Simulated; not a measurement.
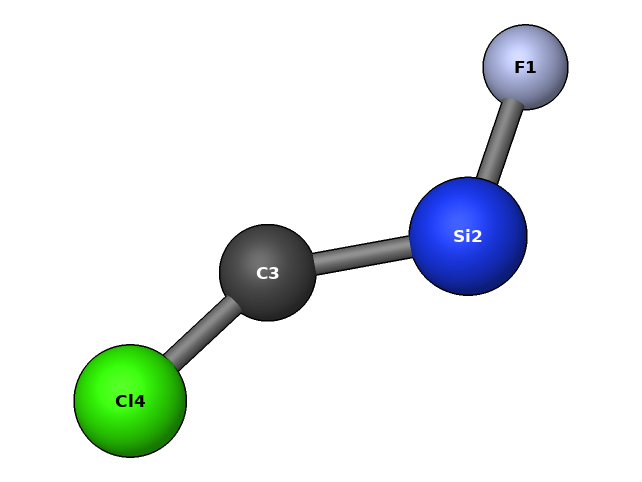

The questions are on Mulliken charges. The computed structure is the end point of a PBE-D4/def2-SVP optimisation. No frequency run is at hand to confirm it as a minimum. Level of theory: RKS PBE-D4/def2-SVP.

Which atom carries the highest charge (most positive or least negative)?

Answer. Si2 (0.41 e).

And the lowest?

Answer. F1 (−0.29 e).

Give the Mulliken charges atom by atom.

```csv
atom,value (e)
F1,−0.29
Si2,0.41
C3,−0.20
Cl4,0.08
```

Mulliken values depend strongly on the basis set and can even reverse the polarity of a bond.

Cost: the run behind this (4 atoms in its input) took 6 s (wall time) on 2 threads of Arm Neoverse V2. The host was shared, and the program was a development build.
